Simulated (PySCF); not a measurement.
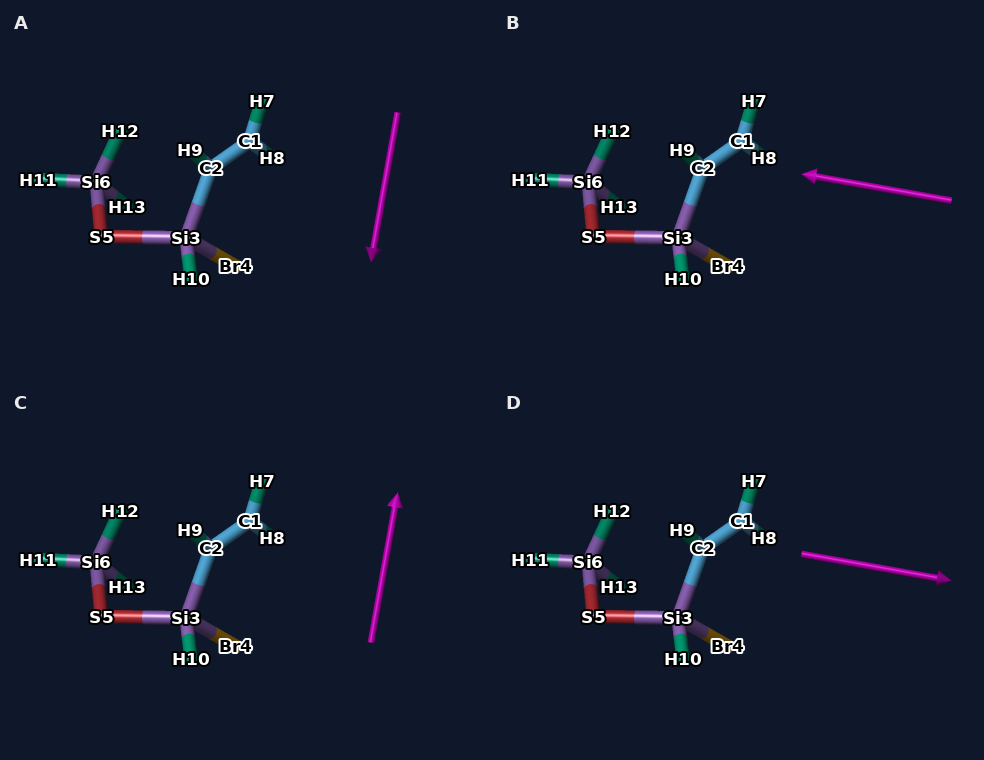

The same molecule four times, each with an arrow. The computed structure is the end point of a GFN2-xTB optimisation. No frequency run is at hand to confirm it as a minimum. Properties computed with B3LYP/pcJ-1 (pcSseg-1 on Br), gas phase (PySCF 2.14.0).

> Which arrow points along the dipole moment, from the negative to the positive end?

C. The dipole moment is 2.18 D; it points from the side of H10 to the side of H7 (the outermost atoms at the two ends).

The geometry is semi-empirical. Around Br, Si such bond lengths and angles can be off by a tenth of an ångström or more and by several degrees, and values that hang on the shape move with them.

The PySCF run behind this (13 atoms in its input) needed 66 s of wall time on one thread of Intel Xeon 6975P-C, with a peak memory of 1.1 GiB. The host was shared with other jobs, which can slow a run.
